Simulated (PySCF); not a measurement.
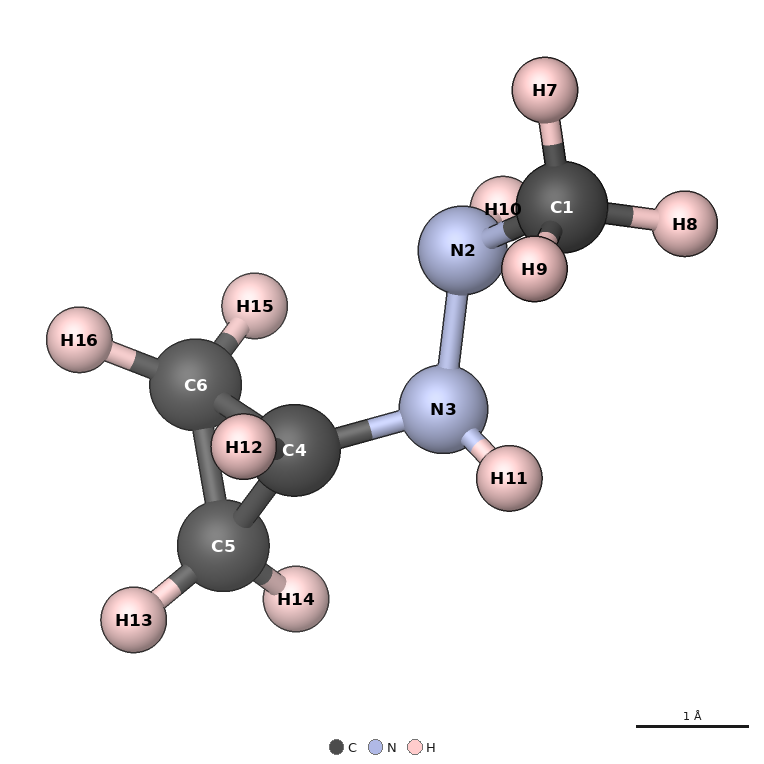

Numbered structure. Geometry: a frame of a GFN2-xTB molecular-dynamics simulation, not a minimum.

Describe the coordination of atom 1.

C1 has 4 neighbours (N2 at 1.42, H7 at 1.09, H8 at 1.18, H9 at 1.09 Å); the arrangement is tetrahedral.

What is the geometry at N3?

N3 has 3 neighbours (N2 at 1.47, C4 at 1.40, H11 at 0.98 Å); the arrangement is trigonal pyramidal.

How are the neighbours of atom 2 arranged?

N2 has 3 neighbours (C1 at 1.42, N3 at 1.47, H10 at 1.02 Å); the arrangement is trigonal pyramidal.

What is the dihedral angle N3–C4–C5–C6?

101° in size, that is anticlinal.

Run time: the PBE0/pcSseg-1 NMR shielding run behind this (16 atoms in its input) took 41 s of wall time on one thread (processor not recorded).
